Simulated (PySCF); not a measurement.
# C5H9BNP: NMR shifts and electronic excitations in gas and solvents, part 2 of 2

PySCF 2.14.0. Atoms count from 0. The steps go on from the part before.

### 5 TDDFT and polarisability: CAM-B3LYP/def2-SVPD

What the job is given:

```
{"job": {"kind": "uv", "xc": "CAM-B3LYP", "basis": "def2-SVPD", "dynamic": true, "nstates": 6, "ntriplets": 0}, "charge": 0, "multiplicity": 1}
P     -2.349066    -0.082313    -0.649304
B     -1.234157    -0.925272     0.704335
C      0.219359    -0.278315     0.508261
C      0.615265     0.891334     1.174765
C      1.878499     1.435003     0.945709
N      2.767086     0.907693     0.106466
C      2.408247    -0.205190    -0.530096
C      1.169721    -0.824269    -0.368011
H     -1.947392    -0.232054    -1.998910
H     -3.705305    -0.481142    -0.733876
H     -2.494618     1.325045    -0.589254
H     -1.330615    -2.109806     0.418613
H     -1.810814    -0.631641     1.741273
H     -0.059096     1.375536     1.887259
H      2.187602     2.347205     1.471079
H      3.151521    -0.635652    -1.212662
H      0.948915    -1.743333    -0.918986
```

Level: TDDFT CAM-B3LYP/def2-SVPD, vertical, gas phase, core orbitals frozen in the response.

Standard output:

```text
coarse grid: 14784 points
cycle   1  E = -616.2858929029  dE =  1.268e+00  |g| = 4.066e-01  |ddm| = 9.293e+00
cycle   2  E = -616.3116846359  dE = -2.579e-02  |g| = 3.590e-01  |ddm| = 5.206e+00
cycle   3  E = -616.3437693515  dE = -3.208e-02  |g| = 6.919e-02  |ddm| = 2.862e+00
cycle   4  E = -616.3447253865  dE = -9.560e-04  |g| = 2.857e-02  |ddm| = 4.566e-01
cycle   5  E = -616.3449229391  dE = -1.976e-04  |g| = 7.242e-03  |ddm| = 1.882e-01
cycle   6  E = -616.3449344762  dE = -1.154e-05  |g| = 3.963e-03  |ddm| = 6.717e-02
cycle   7  E = -616.3449386114  dE = -4.135e-06  |g| = 4.899e-04  |ddm| = 1.931e-02
final grid: 138520 points
cycle   8  E = -616.4360800310  dE = -3.055e-05  |g| = 2.837e-03  |ddm| = 1.285e-01
cycle   9  E = -616.4360805741  dE = -5.431e-07  |g| = 2.702e-03  |ddm| = 3.356e-02
cycle  10  E = -616.4360823510  dE = -1.777e-06  |g| = 3.713e-04  |ddm| = 1.562e-02
cycle  11  E = -616.4360823724  dE = -2.142e-08  |g| = 2.424e-04  |ddm| = 4.145e-03
cycle  12  E = -616.4360823862  dE = -1.377e-08  |g| = 3.704e-05  |ddm| = 1.600e-03
cycle  13  E = -616.4360823865  dE = -3.395e-10  |g| = 1.538e-05  |ddm| = 2.249e-04
converged SCF energy = -616.4360823865

Static polarisability (au): isotropic 106.933, principal 83.026 106.413 131.361

Singlet excitations
state   eV       nm        f      main configurations
  1   4.9701    249.5   0.00708   H->L 0.79, H->L+1 0.09
  2   5.3420    232.1   0.00001   H->L+2 0.98
  3   5.4428    227.8   0.02917   H-1->L 0.61, H-2->L+2 0.26
  4   6.0930    203.5   0.08200   H-2->L 0.63, H-1->L+2 0.29
  5   6.7861    182.7   0.56308   H-1->L+2 0.48, H-2->L 0.30
  6   6.8738    180.4   0.00647   H-1->L+1 0.45, H-1->L+3 0.19, H-1->L 0.17
```

Wall time 96 s (1 thread, shared host).

Frontier orbitals and where they lie:

| orbital | eV | atoms |
| --- | --- | --- |
| HOMO−3 | -10.17 | B1 36 %, H12 19 %, H11 19 % |
| HOMO−2 | -8.74 | C2 22 %, N5 19 %, C7 13 % |
| HOMO−1 | -8.47 | C3 20 %, C6 20 %, C7 20 % |
| HOMO | -8.41 | N5 54 %, C6 11 %, C4 11 % |
| LUMO | 0.25 | C2 15 %, N5 14 %, P0 13 % |
| LUMO+1 | 0.67 | P0 29 %, B1 15 %, H8 14 % |
| LUMO+2 | 0.90 | C6 18 %, C4 17 %, C3 17 % |

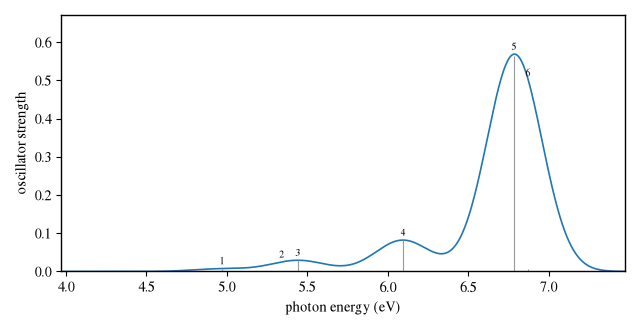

Absorption spectrum from the 6 singlet states computed; above the last one it falls off for lack of states. Lines are broadened to a width of 0.40 eV (Gaussian).

Further results of this job:

| property | computed |
| --- | --- |
| dipole moment (D) | 5.68 |
| polarisability (Å³) | 15.85 |
| HOMO–LUMO gap (eV) | 8.66 |
| −ε(HOMO) (eV) | 8.41 |
| C6 with itself (au) | 4101 |

### 6 Excited states and response: CAM-B3LYP/def2-SVPD in benzene

The job, as its differences from that of step 5:

```diff
@@ -1,2 +1,2 @@
-{"job": {"kind": "uv", "xc": "CAM-B3LYP", "basis": "def2-SVPD", "dynamic": true, "nstates": 6, "ntriplets": 0}, "charge": 0, "multiplicity": 1}
+{"job": {"kind": "uv", "xc": "CAM-B3LYP", "basis": "def2-SVPD", "solvent": "benzene", "nstates": 6, "ntriplets": 0}, "charge": 0, "multiplicity": 1}
 P     -2.349066    -0.082313    -0.649304
```

Level: TDDFT CAM-B3LYP/def2-SVPD, vertical, IEF-PCM benzene (non-equilibrium linear response), core orbitals frozen in the response.

Standard output:

```text
coarse grid: 14784 points
cycle   1  E = -616.2991604810  dE =  1.255e+00  |g| = 3.911e-01  |ddm| = 9.323e+00
cycle   2  E = -616.3245997025  dE = -2.544e-02  |g| = 3.336e-01  |ddm| = 5.126e+00
cycle   3  E = -616.3514177993  dE = -2.682e-02  |g| = 6.691e-02  |ddm| = 2.672e+00
cycle   4  E = -616.3523302200  dE = -9.124e-04  |g| = 2.685e-02  |ddm| = 5.300e-01
cycle   5  E = -616.3525037454  dE = -1.735e-04  |g| = 6.690e-03  |ddm| = 1.612e-01
cycle   6  E = -616.3525140441  dE = -1.030e-05  |g| = 3.329e-03  |ddm| = 6.841e-02
cycle   7  E = -616.3525169929  dE = -2.949e-06  |g| = 4.365e-04  |ddm| = 1.450e-02
final grid: 138520 points
cycle   8  E = -616.4436293905  dE = -3.079e-05  |g| = 2.760e-03  |ddm| = 1.294e-01
cycle   9  E = -616.4436300420  dE = -6.515e-07  |g| = 2.540e-03  |ddm| = 3.345e-02
cycle  10  E = -616.4436315902  dE = -1.548e-06  |g| = 3.469e-04  |ddm| = 1.577e-02
cycle  11  E = -616.4436316097  dE = -1.949e-08  |g| = 2.236e-04  |ddm| = 4.110e-03
cycle  12  E = -616.4436316212  dE = -1.148e-08  |g| = 3.414e-05  |ddm| = 1.527e-03
cycle  13  E = -616.4436316215  dE = -2.924e-10  |g| = 1.387e-05  |ddm| = 2.626e-04
converged SCF energy = -616.4436316215

Static polarisability (au): isotropic 123.880, principal 95.476 125.519 150.646

Singlet excitations
state   eV       nm        f      main configurations
  1   5.0748    244.3   0.01012   H-1->L 0.89
  2   5.4397    227.9   0.04403   H->L 0.64, H-2->L+1 0.20, H-1->L+1 0.10
  3   5.4518    227.4   0.00405   H-1->L+1 0.88
  4   6.0554    204.7   0.12244   H-2->L 0.70, H->L+1 0.26
  5   6.6771    185.7   0.94068   H->L+1 0.68, H-2->L 0.26
  6   6.7871    182.7   0.36803   H-2->L+1 0.72, H->L 0.23
```

It took 76 s on 1 thread, shared host.

This run: HOMO -8.54 eV, LUMO 0.30 eV; lowest singlet 5.07 eV.

### 7 Excited states and response: CAM-B3LYP/def2-SVPD in water

The job, as its differences from that of step 6:

```diff
@@ -1,2 +1,2 @@
-{"job": {"kind": "uv", "xc": "CAM-B3LYP", "basis": "def2-SVPD", "solvent": "benzene", "nstates": 6, "ntriplets": 0}, "charge": 0, "multiplicity": 1}
+{"job": {"kind": "uv", "xc": "CAM-B3LYP", "basis": "def2-SVPD", "solvent": "water", "nstates": 6, "ntriplets": 0}, "charge": 0, "multiplicity": 1}
 P     -2.349066    -0.082313    -0.649304
```

With the program's defaults for keys left out, this is: TDDFT CAM-B3LYP/def2-SVPD, vertical, IEF-PCM water (non-equilibrium linear response), core orbitals frozen in the response.

Standard output:

```text
coarse grid: 14784 points
cycle   1  E = -616.3131877996  dE =  1.241e+00  |g| = 3.784e-01  |ddm| = 9.350e+00
cycle   2  E = -616.3383379182  dE = -2.515e-02  |g| = 3.120e-01  |ddm| = 5.104e+00
cycle   3  E = -616.3612676894  dE = -2.293e-02  |g| = 6.485e-02  |ddm| = 2.483e+00
cycle   4  E = -616.3621415742  dE = -8.739e-04  |g| = 2.587e-02  |ddm| = 6.615e-01
cycle   5  E = -616.3623027394  dE = -1.612e-04  |g| = 6.466e-03  |ddm| = 1.207e-01
cycle   6  E = -616.3623129232  dE = -1.018e-05  |g| = 2.791e-03  |ddm| = 8.560e-02
cycle   7  E = -616.3623151131  dE = -2.190e-06  |g| = 4.319e-04  |ddm| = 9.639e-03
final grid: 138520 points
cycle   8  E = -616.4533863116  dE = -3.105e-05  |g| = 2.675e-03  |ddm| = 1.326e-01
cycle   9  E = -616.4533870340  dE = -7.224e-07  |g| = 2.393e-03  |ddm| = 3.288e-02
cycle  10  E = -616.4533883801  dE = -1.346e-06  |g| = 3.550e-04  |ddm| = 1.732e-02
cycle  11  E = -616.4533884028  dE = -2.269e-08  |g| = 2.098e-04  |ddm| = 4.103e-03
cycle  12  E = -616.4533884131  dE = -1.026e-08  |g| = 3.162e-05  |ddm| = 1.570e-03
cycle  13  E = -616.4533884133  dE = -2.603e-10  |g| = 1.253e-05  |ddm| = 2.530e-04
converged SCF energy = -616.4533884133

Static polarisability (au): isotropic 151.580, principal 118.612 158.879 177.250

Singlet excitations
state   eV       nm        f      main configurations
  1   5.2142    237.8   0.01043   H-1->L 0.50, H-2->L 0.44
  2   5.4702    226.7   0.04135   H->L 0.70, H-1->L+1 0.14, H-2->L+1 0.11
  3   5.5943    221.6   0.00018   H-1->L+1 0.49, H-2->L+1 0.49
  4   6.0624    204.5   0.11776   H-2->L 0.38, H-1->L 0.33, H->L+1 0.26
  5   6.7515    183.6   0.90564   H->L+1 0.69, H-2->L 0.13, H-1->L 0.12
  6   6.8203    181.8   0.32582   H-2->L+1 0.37, H-1->L+1 0.33, H->L 0.25
```

It took 64 s on 1 thread, shared host.

Key values: HOMO -8.66 eV, LUMO 0.25 eV; lowest singlet 5.21 eV.

### 8 Comparing the runs: NMR shifts

Shifts (ppm) of some atoms, chosen among heavy atoms and hydrogens apart, means over like atoms, with basis size and wall time:

| run | C2 | C4 | C3 | H8 | H11 | P0 | N5 | functions | time |
| --- | --- | --- | --- | --- | --- | --- | --- | --- | --- |
| PBE0/pcSseg-1 in benzene | 161.6 | 155.0 | 137.3 | 4.25 | 2.27 | 128.9 | 346.8 | 188 | 50 s |
| PBE0/pcSseg-1 in water | 165.5 | 155.1 | 138.6 | 4.48 | 2.02 | 132.4 | 336.3 | 188 | 47 s |

The continuum's effect on the ground state:

| solvent | ε | polarisation energy (Eh) | μ (D) |
| --- | --- | --- | --- |
| benzene | 2.27 | -0.0087 | 6.63 |
| water | 78.36 | -0.0223 | 7.75 |

### 9 Side by side: electronic excitations

Excitations and ground-state properties, with basis size and wall time:

| run | lowest singlet (eV) | brightest (eV) | f | gap (eV) | α (Å³) | μ (D) | functions | time |
| --- | --- | --- | --- | --- | --- | --- | --- | --- |
| CAM-B3LYP/def2-SVPD | 4.97 | 6.79 | 0.563 | 8.66 | 15.85 | 5.68 | 236 | 96 s |
| CAM-B3LYP/def2-SVPD in benzene | 5.07 | 6.68 | 0.941 | 8.84 | 18.36 | 6.60 | 236 | 76 s |
| CAM-B3LYP/def2-SVPD in water | 5.21 | 6.75 | 0.906 | 8.91 | 22.46 | 7.83 | 236 | 64 s |

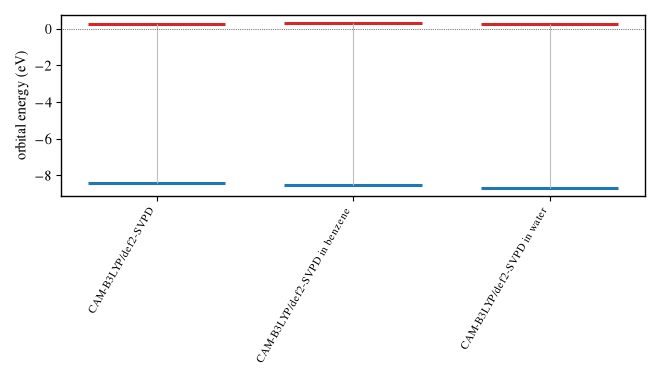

HOMO (blue) and LUMO (red) run by run.

The continuum's effect on the ground state:

| solvent | ε | polarisation energy (Eh) | μ (D) |
| --- | --- | --- | --- |
| benzene | 2.27 | -0.0084 | 6.60 |
| water | 78.36 | -0.0221 | 7.83 |

### 10 Outcome

The summary covers parts 1 to 2.

| quantity | value |
| --- | --- |
| point group | Cs |
| rotational constants (main isotopes) | 3.93, 0.95, 0.87 GHz |
| 13C shifts against TMS (PBE0/pcSseg-1, benzene, means over atoms taken as alike) | 161.6, 155.0, 137.3 ppm |
| 1H shifts against TMS (PBE0/pcSseg-1, benzene, means over atoms taken as alike) | 8.53, 7.47, 4.25, 2.27 ppm |
| 31P shifts against PH3 (PBE0/pcSseg-1, benzene) | 128.9 ppm |
| 11B shifts against BF3·OEt2 (PBE0/pcSseg-1, benzene) | -36.1 ppm |
| 15N shifts against NH3 (PBE0/pcSseg-1, benzene) | 346.8 ppm |
| lowest singlet (CAM-B3LYP/def2-SVPD) | 4.97 eV (249 nm), f = 0.007 |
| brightest single state of those computed | state 5, 6.79 eV, f = 0.563 |
| range of the shift of N5 | 336.3 to 346.8 ppm |
| range of the lowest singlet | 4.97 to 5.21 eV |

**Reading.** Over 10 steps the energy fell by 0.149 eV; of the close pairs, P0–H10 changed most, 1.382 to 1.416 Å. No frequency check was run at this level, so the end point may be a saddle. At PBE0/pcSseg-1: The widest tensor belongs to N5: span 679 ppm, with a paramagnetic part of -413 ppm. NICS(1)zz of -28 ppm above the planar ring from C2 marks a diatropic (aromatic) ring current. The lowest singlet, at 4.97 eV, is HOMO→LUMO 0.79, HOMO→LUMO+1 0.09 and is weak; of the 6 states computed, the strongest absorption comes from state 5 at 6.79 eV. In ppm, N5 moves most: its shift spreads over 10.5 ppm, from 336.3 (PBE0/pcSseg-1 in water) to 346.8 (PBE0/pcSseg-1 in benzene). The continuum holds electrostatics alone: no hydrogen bonds to the solvent, and the gas-phase geometry is kept. The lowest singlet runs from 4.97 eV (CAM-B3LYP/def2-SVPD) to 5.21 eV (CAM-B3LYP/def2-SVPD in water), while the orbital gap spans 8.66 to 8.91 eV. The lowest state need not be the same one in every run.
